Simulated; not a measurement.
# Geometry relaxation, with input and output: Lu$_{2}$Ir$_{2}$O$_{7}$ (part 1 of 3)

- system: Lu$_{2}$Ir$_{2}$O$_{7}$ (22 atoms in the cell)
- method: DFT PBE+U, scalar-relativistic, plane waves, PAW, Ueff = 2 eV on Ir d, spin-polarised

Figures and captions count atoms from 1; the log counts them from 0 in places.

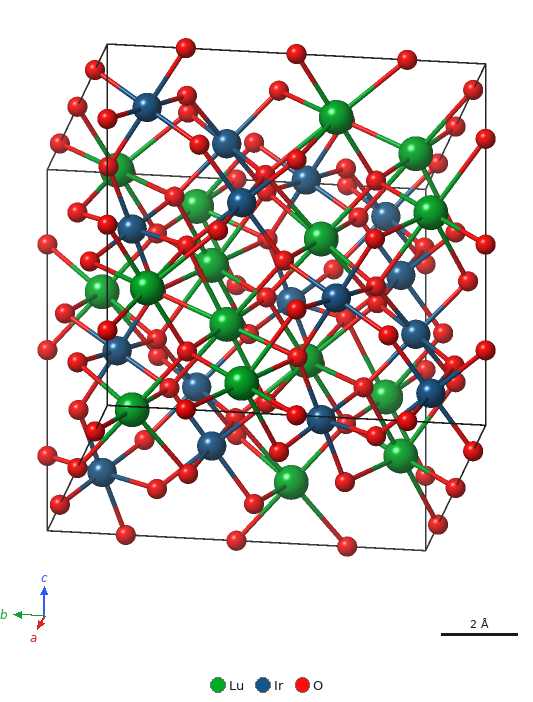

Figure 1. The structure as given in the input (ball-and-stick view of the cell 4 times as large as that of the calculation, set on its symmetry axes, seen at an oblique angle). An atom can appear more than once, as a periodic image.

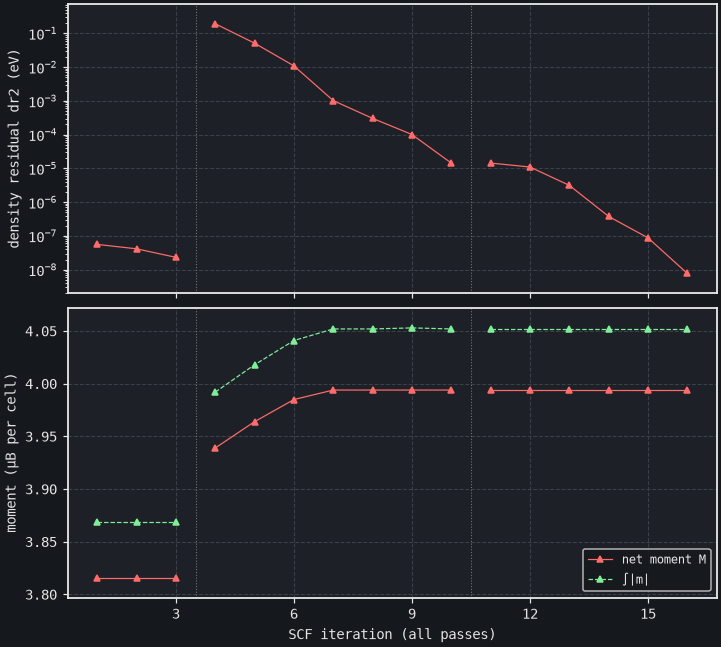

Figure 2. Convergence of the self-consistent field: density residual dr2 and magnetic moment against the SCF iteration. The dotted lines part the SCF passes of the relaxation: geometry steps, rejected trials and re-solves on a re-selected basis. The passes take 3, 7 and 6 iterations. The net moment goes from 3.8 to 4.0 μB per cell.

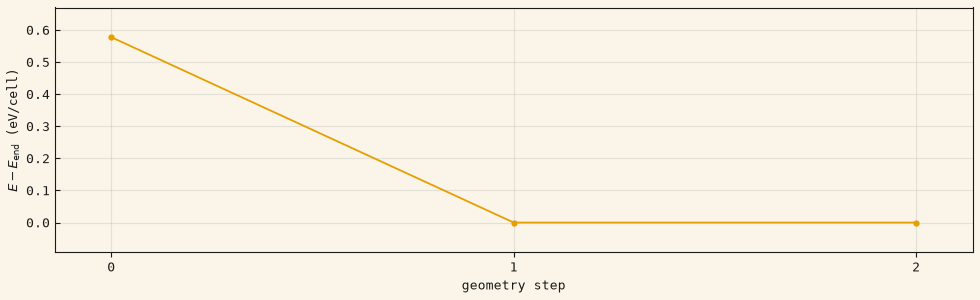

Figure 3. Progress of the relaxation, step by step (the first geometry is step 0 here and step 1 in the log).

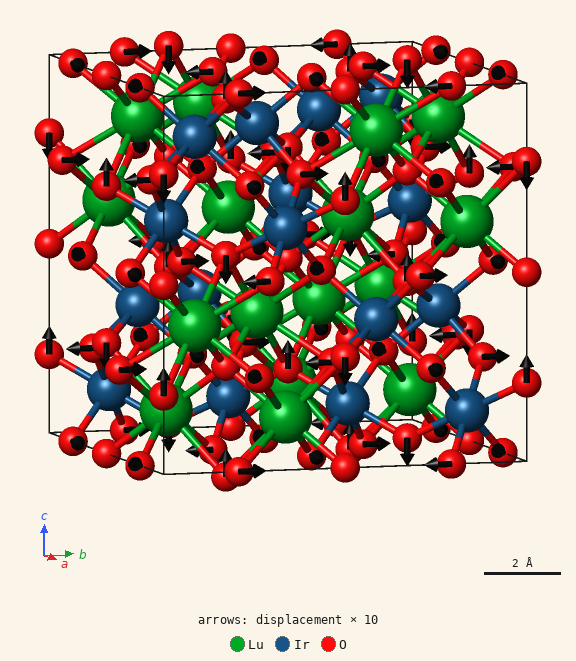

Figure 4. The starting structure with the displacements as black arrows, magnified 10 times (ball-and-stick view of the cell 4 times as large as that of the calculation, set on its symmetry axes, with bonded neighbours outside it, seen slightly off an axis). After 2 geometry steps the energy has fallen by 0.578 eV per cell of the calculation. Largest force component: 1.2 eV/Å at the start, 0.015 eV/Å at the end. The largest moves, 0.077 Å, are those of 12 atoms (O9, O10, O11, O12 and others). Ir and Lu stay in place. The lattice vectors keep their values. Distances before and after: Lu1–O11 2.461 → 2.409 Å, Ir5–O10 1.970 → 2.003 Å. Among the angles that change: Ir5–O10–Ir6 130.1° → 126.1°, Lu3–O10–Lu4 93.0° → 95.7°, O10–Ir5–O12 97.5° → 100.0°. The space group stays Fd-3m (No. 227). (Atoms are counted from 1 in the order of the input.)

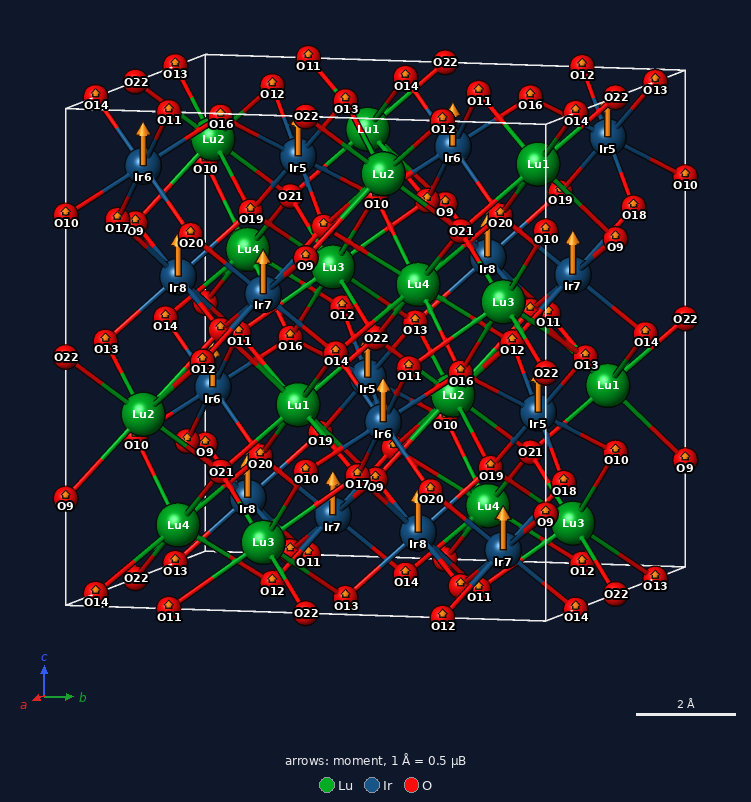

Figure 5. Magnetic moments of the sites as orange arrows (ball-and-stick view of the cell 4 times as large as that of the calculation, set on its symmetry axes, seen slightly off an axis; atoms are numbered from 1 in the order of the input); small moments hardly show. The run is collinear, so the axis drawn is arbitrary. Site moments: all 4 Ir atoms (0.47 μB); O9, O10, O11, O12, O13, O14 and 6 more (0.09 μB). They are counted near the atoms and needn't add up to the moment of the cell.

The input that produced these results follows, with the program's output.

The input
```yaml
crystal:
  lattice:
    - [0.0, 5.05077, 5.05077]
    - [5.05077, 0.0, 5.05077]
    - [5.05077, 5.05077, 0.0]
  atoms:
    - { symbol: Lu, position: [0.125, 0.625, 0.625] }
    - { symbol: Lu, position: [0.625, 0.125, 0.625] }
    - { symbol: Lu, position: [0.625, 0.625, 0.125] }
    - { symbol: Lu, position: [0.625, 0.625, 0.625] }
    - { symbol: Ir, position: [0.625, 0.125, 0.125], spin: 0.48 }
    - { symbol: Ir, position: [0.125, 0.625, 0.125], spin: 0.48 }
    - { symbol: Ir, position: [0.125, 0.125, 0.625], spin: 0.48 }
    - { symbol: Ir, position: [0.125, 0.125, 0.125], spin: 0.48 }
    - { symbol: O, position: [0.20728767, 0.20728767, 0.79271233] }
    - { symbol: O, position: [0.79271233, 0.79271233, 0.20728767] }
    - { symbol: O, position: [0.20728767, 0.79271233, 0.20728767] }
    - { symbol: O, position: [0.79271233, 0.20728767, 0.79271233] }
    - { symbol: O, position: [0.79271233, 0.20728767, 0.20728767] }
    - { symbol: O, position: [0.20728767, 0.79271233, 0.79271233] }
    - { symbol: O, position: [0.04271233, 0.04271233, 0.45728767] }
    - { symbol: O, position: [0.45728767, 0.45728767, 0.04271233] }
    - { symbol: O, position: [0.04271233, 0.45728767, 0.04271233] }
    - { symbol: O, position: [0.45728767, 0.04271233, 0.45728767] }
    - { symbol: O, position: [0.45728767, 0.04271233, 0.04271233] }
    - { symbol: O, position: [0.04271233, 0.45728767, 0.45728767] }
    - { symbol: O, position: [0.75, 0.75, 0.75] }
    - { symbol: O, position: [0.5, 0.5, 0.5] }
basis:
  ecutwfc: 420
  ecutrho_ratio: 4
kpoints:
  mp_grid: { grid: [4, 4, 4] }
hamiltonian:
  xc: pbe
  hubbard: { sites: [{ species: Ir, l: d, u_eff: 2.0 }] }
scf:
  occupations: { method: gaussian, width: 0.05 }
  lower_state_search: "off"
output:
  forces: true
  stress: true
  eigenvalues: true
  populations: true
magnetization:
  spin_polarized: true
relax:
  f_tol: 0.04
  max_steps: 40
checkpoint:
  read: start.run
  write: ck
  compress: false
  write_wavefunctions: false
  write_every: 100000
```

Command:
```bash
dft run input.yaml --threads 8 --pin off --max-ram 22528MiB --backend cpu --events-out ev --progress --plain --runs-dir out
```

Log
```
Warning: output.stress: scf.convergence.dr2_threshold = 1e-7 eV (the SCF's general default) is looser than the 2.2e-9 eV advised for a printed stress (1e-10 eV for each atom of the cell: 22). What an SCF threshold leaves in a stress goes as its square root, and in the free energy as the threshold itself, and one threshold admits the most on a small cell: of the crystals measured, under no hybrid functional and no lock of the moments, on runs that ended without the residual-converged pass, on stresses that held no estimate of that error, the worst erred by over 100 MPa in a component at 1e-7 eV an atom and by under 5 at 1e-10. Every solve of this run answers to scf.convergence.dr2_threshold, and the tensor of one is reported: a single SCF on the reported geometry and on this run's grids (its basis.xc_grid and basis.ecutrho_ratio typed), with scf.convergence.dr2_threshold at 2.2e-9 eV or tighter, prints it and tightens no other solve. Else set scf.convergence.dr2_threshold to 2.2e-9 eV or tighter. The threshold is an SCF's pass mark: one that does not reach it within its budget of iterations ends unconverged, or closes short of it on a stop that the run arms, and scf.convergence.dr2_threshold's page says what that costs each kind of run
Warning: checkpoint.read: spin seed differs: saved 746ff2552ab6…, current 386c8a8c0459…; the loaded state replaces the seed-built initial guess (but the starting_ns of a DFT+U solve that opens without the state's occupation matrices), so the run may converge into the producing seed's basin, or, where the symmetry group that follows from this deck's starting moments and starting_ns does not hold the saved magnetisation, lose that magnetisation at its first build. Where atoms have moved since the state was saved, this difference can also decide whether moments are moved with them. A self-consistent run of this deck without the state starts from its starting moments and, under a DFT+U term, its starting_ns
Lu: projections on atomic orbitals take those of the free atom [Kr 4d10] 4f14 5s2 5p6 5d1 6s2, of charge +0.00 (hamiltonian.pseudopotentials.projection_atoms); the dataset's partial waves leave at most 5.1e-5 of an orbital's norm unspanned inside its sphere
Ir: projections on atomic orbitals take those of the free atom [Kr 4d10 4f14] 5s2 5p6 5d7 6s2, of charge +0.00 (hamiltonian.pseudopotentials.projection_atoms); the dataset's partial waves leave at most 8.4e-5 of an orbital's norm unspanned inside its sphere
O: projections on atomic orbitals take those of the free atom [He] 2s2 2p4, of charge +0.00 (hamiltonian.pseudopotentials.projection_atoms); the dataset's partial waves leave at most 1.9e-8 of an orbital's norm unspanned inside its sphere
Engine: dft, x86_64-unknown-linux-gnu
Pseudopotentials: kind: paw
Pseudopotential: Lu, paw, valence charge 25, recommended cutoff 420 eV (normal), Lu.paw
Pseudopotential: Ir, paw, valence charge 17, recommended cutoff 420 eV (normal), Ir.paw
Pseudopotential: O, paw, valence charge 6, recommended cutoff 420 eV (normal), O.paw
Functional definition: PBE
  parameter kappa = 0.804
  parameter beta = 0.06672455060314922
  exchange = pbe_x(kappa = kappa, mu = beta*pi^2/3)
  correlation = pbe_c(beta = beta)
Crystal: 22 atoms, lattice volume = 257.693 Å³
Basis set: ecut = 420 eV, 5029 PW (Γ), exchange–correlation on 96×96×96 points (8 copies of the dense FFT grid, shifted against one another)
Bands: 153, of which v1, the nominal top of the filled ones, is band 126 counted from 1 (125 counted from 0)
Symmetry: 48 space group operations
Space group: Fd-3m (ITA 227), of the structure as read, at distance tolerance 6.4e-5 Å
Magnetic group: BNS 227.128 (UNI 1630), of the structure as read, at distance tolerance 6.4e-5 Å
k-points: 8 of 64
Non-local potential: Lu, projectors of the file, l = 0: 3, l = 1: 2, l = 2: 2, l = 3: 3
Non-local potential: Ir, projectors of the file, l = 0: 3, l = 1: 2, l = 2: 2, l = 3: 1
Non-local potential: O, projectors of the file, l = 0: 2, l = 1: 2, l = 2: 1
PAW form: soft (Blöchl's): semilocal exchange-correlation on the pseudo side does not see the compensation charge
PAW one-centre angular grid: Lu, 590 points (default); XC on 64 Gauss nodes
PAW one-centre angular grid: Ir, 590 points (default); XC on 64 Gauss nodes
PAW one-centre angular grid: O, 110 points (default); XC on 64 Gauss nodes
Initial density: read from a saved state, or passed on in memory by an earlier SCF of this step, an earlier step, the calling program or the single point that the run made first
Stability of the state it starts from, as read at its close in the collinear treatment: not read negative (Ritz values of 1 − χ₀K, real part plus size of imaginary part, from 0.66 to 0.67, by its mixing steps under the symmetry group of the SCF that read it); its run was given moments
Starting moments: Σ|m| = 1.92 μB on 4 of 22 sites; this step starts from the density that it was given
Initial wavefunctions: pseudopotential atomic-orbital guess
Functional: x = pbe(κ = 0.804, μ = 0.2195149727645171), c = pbe(β = 0.06672455060314922)
iter 1 solved again at ethr=7.50e-8 eV; its pass at ethr=3.10e-3 eV (dr2=1.89e-4 eV) is discarded
SCF iter   1: F=—  HF=-114618.162920 eV  |F-HF|=—  |Δ(HF+E_count)|=         —  Δρ=1.75e-6 (↑1.72e-6 ↓1.75e-6)  dr2=5.61e-8  dr2_m=2.87e-9  M=3.816 μB ∫|m|=3.869 μB  β_m=0.30  ethr=7.50e-8  ⟨swp⟩=5.8  Hψ=22910  notcnv=0
preconditioner: auto → Kerker (q_TF=auto, 2.718 Å⁻¹)  [metal: Δε(μ)=0.047 eV  Ē_g=13.355 eV  σ=0.050 eV  W_gap=0.43  n_scr=88 (ndim 8)  ℏωp=33.7 eV  f_vac=0.058  D(μ)=5.24/eV (n_scr^D=26)]
spin=Collinear: Kerker preconditioning applied to the charge; magnetization (m = ρ↑ − ρ↓) channel mixes plain (no charge-response kernel on spin).
SCF iter   2: F=—  HF=-114618.162449 eV  |F-HF|=—  |Δ(HF+E_count)|=   4.71e-4  Δρ=1.34e-6 (↑1.15e-6 ↓1.34e-6)  dr2=4.15e-8  dr2_m=1.35e-9  M=3.816 μB ∫|m|=3.869 μB  β_m=0.58  ethr=2.23e-11  ⟨swp⟩=12.2  Hψ=17270  notcnv=0
SCF iter   3: F=-114618.162449 eV  HF=-114618.162449 eV  |F-HF|=1.69e-8  |Δ(HF+E_count)|=   2.62e-9  Δρ=9.89e-7 (↑9.89e-7 ↓9.35e-7)  dr2=2.32e-8  dr2_m=4.64e-10  M=3.816 μB ∫|m|=3.869 μB  ethr=1.65e-11  ⟨swp⟩=3.1  Hψ=8938  notcnv=0
SCF 1 converged in 3 iterations: F = -114618.162449 eV  dr2 = 2.32e-8
  greatest PAW one-centre occupation: 1.000 electrons in one spin orbital (limit 2), on the Ir atom at site 7 (counted from 0), in its partial waves of l = 0
relax step   1: F+E_penalty+E_count = -114618.16244925 eV  Δ(F+E_penalty+E_count) = +0.000e0 eV  max|allowed force component| = 1.240e0 eV/Å  Δτ_max = 0.0000 Å  (3 SCF iters, accepted)
Initial density: handed on by an earlier stage of this run
Initial wavefunctions: those handed on with the density
iter 1 solved again at ethr=7.63e-5 eV; its pass at ethr=3.10e-3 eV (dr2=1.92e-1 eV) is discarded
```

Time and hardware: the PBE+U relaxation behind this (22 atoms in its input) took 53 s (wall time) on 8 threads of Intel Xeon at 2.5 GHz (Skylake/Cascade Lake), with a peak memory of 2 GiB. The host was shared, and the program was a development build.
